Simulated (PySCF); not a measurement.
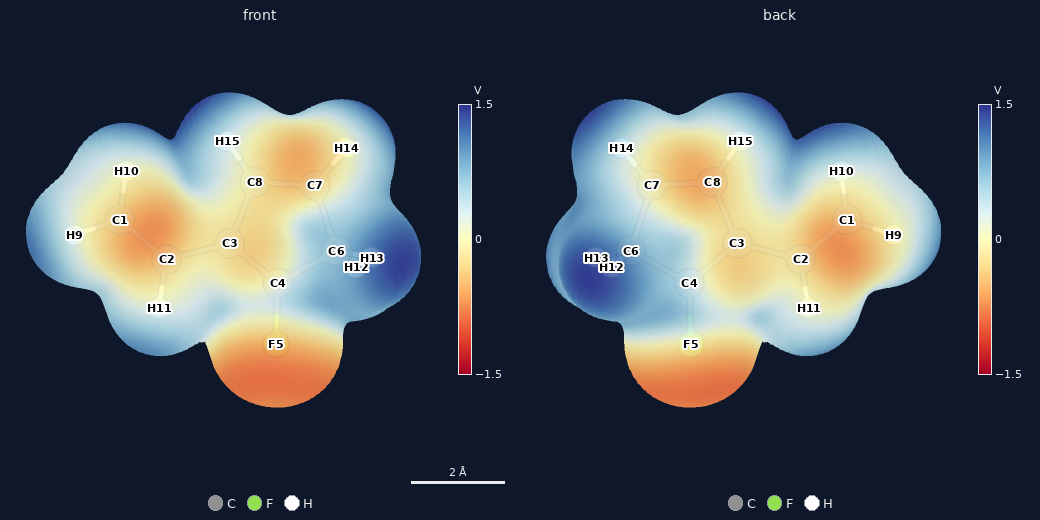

C7H7F (SMILES C=CC1=C(F)CC=C1). The electrostatic potential painted on the density surface at 0.004 e/bohr³, seen from the front and from behind; the colour scale runs from red (negative) to blue (positive).

Geometry: GFN2-xTB.

Method: PySCF 2.14.0, density-fitted response routines, DFT single point, gas phase, functional wB97X.

Input

```
{"job": {"kind": "sp", "xc": "wB97X", "basis": "ma-def2-SVP", "d3": "d3bj", "grid": 2}, "charge": 0, "multiplicity": 1}
C      2.633986     0.616627     0.147924
C      1.721802    -0.148300    -0.440715
C      0.301364    -0.112990    -0.170665
C     -0.642779    -0.891519    -0.744054
F     -0.447445    -1.841780    -1.671549
C     -2.006863    -0.595317    -0.226709
C     -1.712948     0.495890     0.750531
C     -0.401171     0.755871     0.767912
H      3.678209     0.536419    -0.099729
H      2.376235     1.347599     0.894914
H      2.021544    -0.873234    -1.187245
H     -2.461398    -1.468136     0.247924
H     -2.684363    -0.271683    -1.020197
H     -2.477418     0.974300     1.333985
H      0.092418     1.492234     1.373849
```

Launched as:

```sh
OMP_NUM_THREADS=1 python redox_run.py task.json out
```

Q: Where is the surface potential most negative and most positive?

A: The most negative region (about −0.8 V) lies over F5, the most positive (about +1.5 V) over H12, H13 and H15.

Q: How polar is the molecule by this calculation?

A: Its dipole moment is 1.48 D.

Time and hardware: the PySCF run behind this (15 atoms in its input) took 35 s of wall time on one thread of Intel Xeon at 2.7 GHz, with a peak memory of 0.65 GiB. The host was shared, so the time is rough.
